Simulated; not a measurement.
# Mo2CCl2 MXene monolayer in a perpendicular field

What dipole does a perpendicular field induce in the Mo2CCl2 MXene monolayer, and does the gap follow? A positive field points along +c.

Calculated with an electronic-structure code; plane-wave DFT, PBE-D3(BJ), built-in PAW (set soft_1); PAW set soft_1.

**1. Set-up**

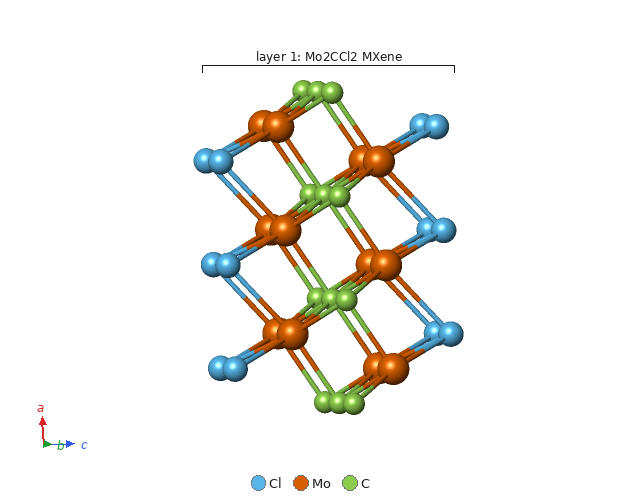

The starting structure, seen from the side, with the c axis across the page (chlorine blue, molybdenum orange, carbon green). 3×2×1 cells are drawn. Some periodic images of atoms are drawn too.

The cell holds 5 atoms: 2 Cl, 2 Mo and 1 C. Cell: a = 3.025 Å, b = 3.025 Å, c = 42.397 Å, α = 90.0°, β = 90.0°, γ = 120.0°. Vacuum lies along c.

**2. Relaxation**

The starting cell is a guess, so the in-plane lattice and the atoms are relaxed first, with the slab cut off from its images along the normal.

The input, input.yaml:

```yaml
crystal:
  lattice:
    - [3.024736, 0.0, 0.0]
    - [-1.512368, 2.6194982157, 0.0]
    - [0.0, 0.0, 42.3970420757]
  atoms:
    - { symbol: Cl, position: [0.3333333333, 0.6666666667, 0.4328132129] }
    - { symbol: Mo, position: [0.6666666667, 0.3333333333, 0.4718499173] }
    - { symbol: C, position: [0.0, 0.0, 0.5] }
    - { symbol: Mo, position: [0.3333333333, 0.6666666667, 0.5281500827] }
    - { symbol: Cl, position: [0.6666666667, 0.3333333333, 0.5671867871] }
  periodic: [true, true, false]
kpoints:
  mp_grid: { grid: [12, 12, 1] }
hamiltonian:
  xc: pbe
  dispersion: d3bj
  pseudopotentials: { kind: paw, paw: { folder: soft_1 } }
scf:
  occupations: { method: fermi_dirac, width: 0.05 }
  convergence: { dr2_threshold: 1.0e-09 }
relax:
  f_tol: 0.004
  max_steps: 90
  cell: {}
output:
  write_potential: true
  write_density: true
  volumetric_format: npy
```

The run is started by

```sh
$ dft run input.yaml --threads 2 --pin off --max-ram 3072MiB --backend cpu --events-out ev --progress --plain --runs-dir out
```

Numbers of over 12 decimals in the logs are rounded to 6 here.

Output:

```text
Warning: relax.cell: scf.convergence.dr2_threshold = 1e-9 eV is looser than the 2.02924441501e-10 eV advised for a relaxation that steers and ends on the stress (1e-10 eV for each atom of the cell: 5, times the square of relax.cell.stress_2d_tol = 0.05 N/m over 15.7 Å (the atoms' height at the walk's start and 5 Å past either face), 3.185e-2 GPa, over a crystal's default 0.05). What an SCF threshold leaves in a stress goes as its square root, and in the free energy as the threshold itself, and one threshold admits the most on a small cell: [figures from the program's tests cut] Set scf.convergence.dr2_threshold to 2.02924441501e-10 eV or tighter. [rest of the remark cut]
Engine: dft, aarch64-unknown-linux-gnu
Pseudopotentials: kind: paw
Pseudopotential: Cl, paw, valence charge 7, recommended cutoff 420 eV (normal), soft_1/Cl.paw
Pseudopotential: Mo, paw, valence charge 14, recommended cutoff 420 eV (normal), soft_1/Mo.paw
Pseudopotential: C, paw, valence charge 4, recommended cutoff 420 eV (normal), soft_1/C.paw
Functional definition: PBE
  parameter kappa = 0.804
  parameter beta = 0.066725
  exchange = pbe_x(kappa = kappa, mu = beta*pi^2/3)
  correlation = pbe_c(beta = beta)
Crystal: 5 atoms, lattice volume = 335.924 Å³
Basis set: ecut = 420 eV, 6477 PW (Γ), exchange–correlation on 48×48×576 points (8 copies of the dense FFT grid, shifted against one another)
Bands: 28, of which v1, the nominal top of the filled ones, is band 23 counted from 1 (22 counted from 0)
Symmetry: 12 space group operations
Space group: P-3m1 (ITA 164), of the structure as read, at distance tolerance 7.0e-5 Å
k-points: 19 of 144
Non-local potential: Cl, projectors of the file, l = 0: 2, l = 1: 2, l = 2: 1
Non-local potential: Mo, projectors of the file, l = 0: 3, l = 1: 2, l = 2: 2, l = 3: 1
Non-local potential: C, projectors of the file, l = 0: 2, l = 1: 2, l = 2: 1
PAW form: soft (Blöchl's): semilocal exchange-correlation on the pseudo side does not see the compensation charge
PAW one-centre angular grid: Cl, 110 points (default); XC on 64 Gauss nodes
PAW one-centre angular grid: Mo, 590 points (default); XC on 64 Gauss nodes
PAW one-centre angular grid: C, 110 points (default); XC on 64 Gauss nodes
Initial density: superposition of atomic densities (neutral atoms: chi_scale 0, normalization atom)
Initial wavefunctions: pseudopotential atomic-orbital guess
Functional: x = pbe(κ = 0.804, μ = 0.219515), c = pbe(β = 0.066725)
SCF iter   1: F=—  HF=-12329.537053 eV  |F-HF|=—  |Δ(HF+E_count)|=         —  Δρ=6.23e-2  dr2=2.39e1  ethr=3.10e-3  ⟨swp⟩=18.1  Hψ=10501  notcnv=0  defer=17
automatic band count: the SCF goes on with 33 bands, as 28 were too few: the levels above may hold too much charge
preconditioner: auto → LDOS  [metal: Δε(μ)=0.034 eV  Ē_g=11.451 eV  σ=0.050 eV  W_gap=0.16  n_scr=26 (ndim 8)  ℏωp=11.1 eV  f_vac=0.778  D(μ)=3.44/eV (n_scr^D=18)  β→1.0]
SCF iter   2: F=—  HF=-12324.330166 eV  |F-HF|=—  |Δ(HF+E_count)|=    5.21e0  Δρ=1.99e-2  dr2=9.29e-1  ethr=3.10e-3  ⟨swp⟩=5.3  Hψ=2111  notcnv=0  defer=44
SCF iter   3: F=—  HF=-12324.283694 eV  |F-HF|=—  |Δ(HF+E_count)|=   4.65e-2  Δρ=8.09e-3  dr2=3.02e-1  ethr=2.02e-3  ⟨swp⟩=4.8  Hψ=1869  notcnv=0  defer=41
SCF iter   4: F=—  HF=-12324.197846 eV  |F-HF|=—  |Δ(HF+E_count)|=   8.58e-2  Δρ=2.44e-3  dr2=2.78e-2  ethr=6.57e-4  ⟨swp⟩=4.5  Hψ=1496  notcnv=0  defer=41
SCF iter   5: F=—  HF=-12324.191041 eV  |F-HF|=—  |Δ(HF+E_count)|=   6.80e-3  Δρ=3.86e-4  dr2=9.94e-4  ethr=6.05e-5  ⟨swp⟩=4.1  Hψ=1581  notcnv=0  defer=41
SCF iter   6: F=—  HF=-12324.190781 eV  |F-HF|=—  |Δ(HF+E_count)|=   2.60e-4  Δρ=8.40e-5  dr2=3.74e-5  ethr=2.16e-6  ⟨swp⟩=4.2  Hψ=1618  notcnv=0  defer=41
SCF iter   7: F=—  HF=-12324.190817 eV  |F-HF|=—  |Δ(HF+E_count)|=   3.64e-5  Δρ=2.59e-5  dr2=4.77e-6  ethr=8.13e-8  ⟨swp⟩=3.7  Hψ=1397  notcnv=0  defer=42
SCF iter   8: F=—  HF=-12324.190811 eV  |F-HF|=—  |Δ(HF+E_count)|=   6.65e-6  Δρ=8.09e-6  dr2=4.91e-7  ethr=1.04e-8  ⟨swp⟩=3.5  Hψ=1238  notcnv=0  defer=41
SCF iter   9: F=—  HF=-12324.190987 eV  |F-HF|=—  |Δ(HF+E_count)|=   1.76e-4  Δρ=2.49e-6  dr2=5.05e-8  ethr=1.07e-9  ⟨swp⟩=3.3  Hψ=1254  notcnv=0  defer=41
SCF iter  10: F=—  HF=-12324.190987 eV  |F-HF|=—  |Δ(HF+E_count)|=   1.48e-7  Δρ=7.10e-7  dr2=4.13e-9  ethr=1.10e-10  ⟨swp⟩=3.6  Hψ=1211  notcnv=0  defer=41
SCF iter  11: F=-12324.190987 eV  HF=-12324.190987 eV  |F-HF|=3.70e-9  |Δ(HF+E_count)|=   1.14e-8  Δρ=2.08e-7  dr2=1.07e-10  ethr=2.17e-12  ⟨swp⟩=14.1  Hψ=5340  notcnv=0
SCF 1 converged in 11 iterations: F = -12324.190987 eV  dr2 = 1.07e-10
  greatest PAW one-centre occupation: 0.999 electrons in one spin orbital (limit 2), on the Mo atom at site 3 (counted from 0), in its partial waves of l = 0
relax step   1: F+E_penalty+E_count = -12324.19098690 eV  Δ(F+E_penalty+E_count) = +0.000e0 eV  max|allowed force component| = 2.407e0 eV/Å  Δτ_max = 0.0000 Å  P = +15.322 N/m  Ω = 335.924 Å³  fix = [c, alpha, beta]  reactions: c +0.000 N/m  (11 SCF iters, accepted)
Crystal: 5 atoms, lattice volume = 347.868 Å³
Basis set: ecut = 420 eV, 6765 PW (Γ), exchange–correlation on 48×48×576 points (8 copies of the dense FFT grid, shifted against one another)
Bands: 33, of which v1, the nominal top of the filled ones, is band 23 counted from 1 (22 counted from 0)
Initial density: handed on by an earlier stage of this run
Initial wavefunctions: those handed on with the density
iter 1 solved again at ethr=2.00e-3 eV; its pass at ethr=3.10e-3 eV (dr2=9.21e-1 eV) is discarded
SCF iter   1: F=—  HF=-12324.885272 eV  |F-HF|=—  |Δ(HF+E_count)|=         —  Δρ=8.86e-3  dr2=9.09e-1  ethr=2.00e-3  ⟨swp⟩=2.2  Hψ=4691  notcnv=0
preconditioner: auto → LDOS  [metal: Δε(μ)=0.027 eV  Ē_g=10.091 eV  σ=0.050 eV  W_gap=0.13  n_scr=26 (ndim 8)  ℏωp=10.9 eV  f_vac=0.772  D(μ)=4.35/eV (n_scr^D=20)  β→1.0]
SCF iter   2: F=—  HF=-12324.790776 eV  |F-HF|=—  |Δ(HF+E_count)|=   9.45e-2  Δρ=3.94e-3  dr2=1.75e-1  ethr=1.98e-3  ⟨swp⟩=3.9  Hψ=1165  notcnv=0  defer=1
SCF iter   3: F=—  HF=-12324.769112 eV  |F-HF|=—  |Δ(HF+E_count)|=   2.17e-2  Δρ=2.55e-3  dr2=6.84e-2  ethr=3.81e-4  ⟨swp⟩=4.1  Hψ=1442  notcnv=0  defer=31
SCF iter   4: F=—  HF=-12324.758057 eV  |F-HF|=—  |Δ(HF+E_count)|=   1.11e-2  Δρ=6.33e-4  dr2=2.72e-3  ethr=1.49e-4  ⟨swp⟩=3.5  Hψ=1242  notcnv=0  defer=42
SCF iter   5: F=—  HF=-12324.757634 eV  |F-HF|=—  |Δ(HF+E_count)|=   4.24e-4  Δρ=1.53e-4  dr2=6.46e-5  ethr=5.91e-6  ⟨swp⟩=4.1  Hψ=1518  notcnv=0  defer=44
SCF iter   6: F=—  HF=-12324.757660 eV  |F-HF|=—  |Δ(HF+E_count)|=   2.69e-5  Δρ=3.29e-5  dr2=3.66e-6  ethr=1.40e-7  ⟨swp⟩=3.4  Hψ=1427  notcnv=0  defer=42
[...]
relax step   9: F+E_penalty+E_count = -12325.67914917 eV  Δ(F+E_penalty+E_count) = -1.692e-2 eV  max|allowed force component| = 6.628e-1 eV/Å  Δτ_max = 0.0491 Å  P = +1.610 N/m  Ω = 401.190 Å³  energy of the carried Pulay correction = -5.471e-3 eV  fix = [c, alpha, beta]  reactions: c +0.000 N/m  (8 SCF iters, accepted)
relax step  10: F+E_penalty+E_count = -12325.69553965 eV  Δ(F+E_penalty+E_count) = -1.639e-2 eV  max|allowed force component| = 1.333e-1 eV/Å  Δτ_max = 0.0263 Å  P = -0.744 N/m  Ω = 409.644 Å³  energy of the carried Pulay correction = -6.110e-3 eV  fix = [c, alpha, beta]  reactions: c -0.000 N/m  (8 SCF iters, accepted)
relax step  11: F+E_penalty+E_count = -12325.69774238 eV  Δ(F+E_penalty+E_count) = -2.203e-3 eV  max|allowed force component| = 2.167e-2 eV/Å  Δτ_max = 0.0066 Å  P = -0.107 N/m  Ω = 407.284 Å³  energy of the carried Pulay correction = -5.933e-3 eV  fix = [c, alpha, beta]  reactions: c -0.000 N/m  (7 SCF iters, accepted)
relax step  12: F+E_penalty+E_count = -12325.69778562 eV  Δ(F+E_penalty+E_count) = -4.324e-5 eV  max|allowed force component| = 1.780e-3 eV/Å  Δτ_max = 0.0003 Å  P = -0.006 N/m  Ω = 407.060 Å³  energy of the carried Pulay correction = -5.917e-3 eV  fix = [c, alpha, beta]  reactions: c -0.000 N/m  (5 SCF iters, accepted)
relax step  13: F+E_penalty+E_count = -12325.71339623 eV  Δ(F+E_penalty+E_count) = -1.561e-2 eV  max|allowed force component| = 4.717e-3 eV/Å  Δτ_max = 0.0000 Å  P = +0.228 N/m  Ω = 407.060 Å³  fix = [c, alpha, beta]  reactions: c +0.000 N/m  stress off target by 2.28e-1 N/m on what of the cell is left free  SCF on the basis re-selected at this cell (its energy is not comparable with the rows above)  (8 SCF iters)
relax step  14: F+E_penalty+E_count = -12325.71347444 eV  Δ(F+E_penalty+E_count) = -7.821e-5 eV  max|allowed force component| = 2.011e-3 eV/Å  Δτ_max = 0.0019 Å  P = +0.010 N/m  Ω = 407.753 Å³  energy of the carried Pulay correction = -5.009e-5 eV  fix = [c, alpha, beta]  reactions: c +0.000 N/m  (6 SCF iters, accepted)
iter 1 solved again at ethr=3.43e-7 eV; its pass at ethr=3.10e-3 eV (dr2=1.58e-4 eV) is discarded
SCF iter   1: F=—  HF=-12325.713416 eV  |F-HF|=—  |Δ(HF+E_count)|=         —  Δρ=1.09e-5  dr2=1.73e-8  ethr=3.43e-7  ⟨swp⟩=6.7  Hψ=8695  notcnv=0
eigensolver tolerance schedule: the retry pair's looser diagonalisation over-reported the residual by 9102.68 of it (diagonalisation noise at an unbounded share of the residual, at the tolerance the schedule requests for it); recorded, not acted on — ethr = c·dr2/N_el stays at c = 1.0e-1
preconditioner: auto → LDOS  [metal: Δε(μ)=0.092 eV  Ē_g=9.991 eV  σ=0.050 eV  W_gap=0.41  n_scr=24 (ndim 8)  ℏωp=10.1 eV  f_vac=0.790  D(μ)=1.98/eV (n_scr^D=12)  β→1.0]
SCF iter   2: F=—  HF=-12325.713515 eV  |F-HF|=—  |Δ(HF+E_count)|=   9.87e-5  Δρ=1.66e-6  dr2=2.26e-8  ethr=3.76e-11  ⟨swp⟩=6.5  Hψ=2661  notcnv=0  defer=1
iter 3 met the thresholds in force, and the SCF goes on: an eigenvalue changes by 3.18 meV, over its tolerance of 1.09 meV (output.eigenvalues, Limitations)
SCF iter   3: F=-12325.713515 eV  HF=-12325.713515 eV  |F-HF|=1.29e-9  |Δ(HF+E_count)|=   3.12e-9  Δρ=4.22e-7  dr2=7.23e-10  ethr=2.17e-12  ⟨swp⟩=21.7  Hψ=6851  notcnv=0
SCF iter   4: F=-12325.713515 eV  HF=-12325.713515 eV  |F-HF|=2.05e-8  |Δ(HF+E_count)|=   1.91e-8  Δρ=1.62e-7  dr2=1.88e-10  ethr=1.57e-12  ⟨swp⟩=12.3  Hψ=5127  notcnv=0
SCF 15 converged in 4 iterations: F = -12325.713515 eV  dr2 = 1.88e-10
relax step  15: F+E_penalty+E_count = -12325.71351483 eV  Δ(F+E_penalty+E_count) = -4.038e-5 eV  max|allowed force component| = 2.021e-3 eV/Å  Δτ_max = 0.0000 Å  P = +0.010 N/m  Ω = 407.753 Å³  fix = [c, alpha, beta]  reactions: c +0.000 N/m  stress off target by 9.69e-3 N/m on what of the cell is left free  SCF on the basis re-selected at this cell (its energy is not comparable with the rows above)  (4 SCF iters)
basis re-selected at this cell: Δ(F+E_penalty+E_count) = -4.038e-5 eV, ΔP = -0.000 N/m vs the last step (what re-selecting the basis moved, of the pressure what is left beyond the Pulay correction that the steps carried, after the strain that the cell walked since its last selection, with what the two solves' SCF thresholds leave and, on support functions, any second-order correction that the steps lacked; it is no m [...]
WARN: The input density's exchange-correlation potential varies sharply where the density is thin. Do not read a vacuum level from v_tot or v_xc, or from such a field of the output density. On a cell that repeats whose density bears no net charge and no dipole along the vacuum's axis use v_es (v_loc + v_h of the components); under efield.dipole_correction with no amplitude use v_es + v_field, which holds any external [...]
SCF converged after 4 iterations
an eigenvalue changed by more than its tolerance at an iteration that met the thresholds in force, so the SCF went on 1 time: the last check found none over its tolerance
Free energy (F): -12325.713515 eV
Harris-Foulkes:  -12325.713515 eV  (|F-HF|=2.05e-8)
Internal energy: -12325.696355 eV  (E = F + TS)
E sigma→0 (E₀):  -12325.704935 eV
Entropy (-TS):   -0.017160 eV (-3.432 meV/atom)
Fermi energy:    -4.427873 eV
--- Per-component energies (eV) ---
  E_band       = -1081.984061
  E_kinetic    = 1239.358969
  E_local      = -174020.641075  (includes V_loc(G=0)·N_el)
  E_nonlocal   = 384.951153
  E_hartree    = 86189.225251
  E_xc         = -614.822194
  E_vxc        = -731.071189  (∫ρ·V_xc dr)
  E_paw        = -7842.195739  (= ΣΔE_a)
  E_vpaw       = -333.031059  (= ΣTr[D̂ρ^β])
  E_aug_tail   = 0.000333  (compensation charges beyond the density's cutoff)
  E_ewald      = 82339.985608
  E_disp       = -1.558662  (pairwise vdW)
  E_smearing   = -0.017160  (= −TS)
  E_closure    = 0.000000  (closes the sum)
  Σ components = -12325.713515   (vs F -12325.713515, Δ=0.00e0)
--- Forces (eV/Å), atoms counted from 1 ---
  atom   1  Cl     0.00000000     0.00000000     0.00202083
  atom   2  Mo     0.00000000    -0.00000000    -0.00109592
  atom   3  C      0.00000000     0.00000000     0.00000000
  atom   4  Mo     0.00000000     0.00000000     0.00109592
  atom   5  Cl     0.00000000    -0.00000000    -0.00202083
  max |Σ_I F_I| component: 4.63e-18 eV/Å
--- 2D stress c σ (N/m, compression-positive) ---
        0.009694       0.000000       0.000000
       -0.000000       0.009694      -0.000000
        0.000000      -0.000000       0.000000
  P = ½ c Tr σ = 0.0097 N/m
--- Band table (eV; the first three rows and the last of 19) ---
  k-point 0: bands = [... 19 lower, -7.5400, -7.4540, -7.4540, -4.5595, -3.9036, -3.9036, -3.3657, -3.2906, ... 6 higher]
  k-point 1: bands = [... 19 lower, -7.8779, -7.2981, -7.1094, -4.6259, -4.1257, -3.8955, -3.2631, -3.2012, ... 6 higher]
  k-point 2: bands = [... 19 lower, -8.1378, -7.4307, -6.7260, -4.8343, -4.3458, -3.8780, -3.1173, -2.9742, ... 6 higher]
  k-point 18: bands = [... 19 lower, -8.4387, -6.2283, -6.0746, -6.0746, -3.4809, -3.4809, -2.9977, -1.4119, ... 6 higher]
  the weakly bound empty levels are not read free of the cell's end (no_gap_told)
--- Relaxed structure (13 steps of the walk, 12 accepted, 2 SCFs on fresh bases) ---
  F+E_penalty+E_count = -12325.71351483 eV   max|allowed force component| = 2.021e-3 eV/Å   (the final SCF, on the basis selected at the relaxed cell)
  cell:  # Å, volume = 407.7534 Å³
    - [3.332466, 0, 0]
    - [-1.666233, 2.886000, 0]
    - [0, 0, 42.3970420757]
  atoms:
    - { symbol: Cl, position: [0.333333, 0.666667, 0.436260] }
    - { symbol: Mo, position: [0.666667, 0.333333, 0.478017] }
    - { symbol: C, position: [0, 0, 0.500000] }
    - { symbol: Mo, position: [0.333333, 0.666667, 0.521983] }
    - { symbol: Cl, position: [0.666667, 0.333333, 0.563740] }
```

Elapsed: 3.8 min, on 2 threads of Arm Neoverse N1, shared host; peak memory 0.7 GiB; 7.6 min of CPU time.

This run has no spin polarisation, although Mo can carry a moment.

Relaxation path:

```tsv
step	energy less that of the first step (eV)	largest force component (eV/Å)	volume (Å³)
1	0.0000	2.4065	335.92
2	-0.5668	1.3171	347.87
3	-0.7116	1.7697	352.93
4	-0.5391	3.7002	360.32
5	-1.0891	1.2947	365.12
6	-1.2316	1.0272	373.81
7	-1.3916	0.7621	396.44
8	-1.4712	0.6760	416.49
9	-1.4882	0.6629	401.19
10	-1.5046	0.1333	409.64
11	-1.5068	0.0217	407.28
12	-1.5068	0.0018	407.06
13*	-1.5224	0.0047	407.06
14	-1.5225	0.0020	407.75
15*	-1.5225	0.0020	407.75
```

Relaxation steps marked * repeat the geometry before them on a plane-wave basis chosen anew for their cell, so energy and pressure can jump there. Relaxation step 4 was tried and not accepted.

The run keeps the 12 symmetry operations that it works with, so distortions that break them were not tested.

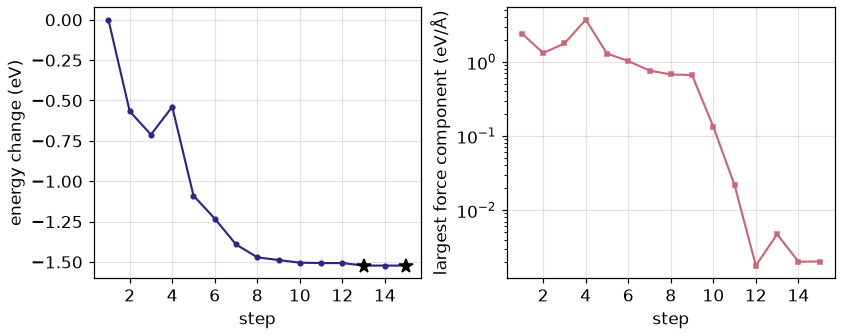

Energy and largest force along the relaxation. Stars mark steps on a basis chosen anew.

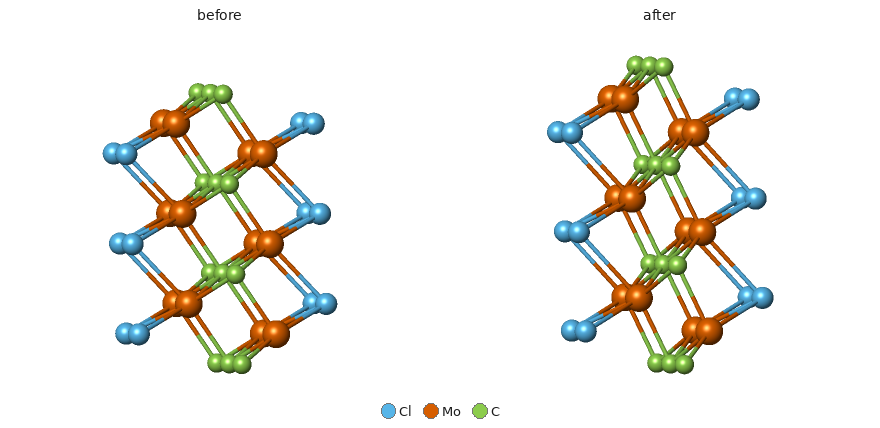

The structure before and after the relaxation, drawn at the same scale.

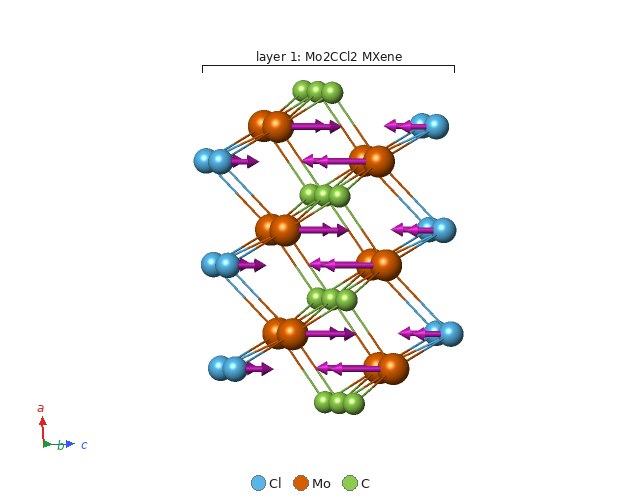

Displacements in the relaxation, exaggerated, measured against the changing cell; the longest in the cell stands for 0.26 Å. 3×2×1 cells are drawn. Some periodic images of atoms are drawn too.

```tsv
cell as run	before	after	change
a (Å)	3.025	3.332	+10.2 %
b (Å)	3.025	3.332	+10.2 %
```

The atoms that moved most (Å, along periodic axes as changes of fractional coordinates times the final cell, across vacuum about the mean position):

```tsv
atom	dx	dy	dz	length
Mo4	0.000	0.000	-0.261	0.261
Mo2	0.000	0.000	0.261	0.261
Cl1	0.000	0.000	0.146	0.146
Cl5	0.000	0.000	-0.146	0.146
```

The relaxed structure:

```cif
data_structure
_symmetry_space_group_name_H-M 'P 1'
_symmetry_Int_Tables_number 1
_cell_length_a 3.3325
_cell_length_b 3.3325
_cell_length_c 42.3970
_cell_angle_alpha 90.000
_cell_angle_beta 90.000
_cell_angle_gamma 120.000
_cell_volume 407.75
loop_
_atom_site_label
_atom_site_type_symbol
_atom_site_fract_x
_atom_site_fract_y
_atom_site_fract_z
_atom_site_occupancy
Cl1 Cl 0.33333 0.66667 0.43626 1
Mo2 Mo 0.66667 0.33333 0.47802 1
C3 C 0.00000 0.00000 0.50000 1
Mo4 Mo 0.33333 0.66667 0.52198 1
Cl5 Cl 0.66667 0.33333 0.56374 1
```

This step gave:

```yaml
energy_at_zero_smearing: -12325.7049 eV
```

The lattice constant a goes from 3.025 to 3.332 Å.

(Continued in part 2 of 2.)

[Logs are printed without paths, hosts, clocks, repeated set-up lines and the standing remarks that a program may print on its own settings, such as how far it seeks lower states.]

[Hosts, paths, dates, database ids (printed as entryN), source tags and the programs' standing remarks are cut or masked in the printed files.]

[Maps of the electrostatic potential energy from the program leave out the sawtooth potential of an applied field or a dipole correction, so their vacuum need not be flat; planar profiles and work functions include it.]
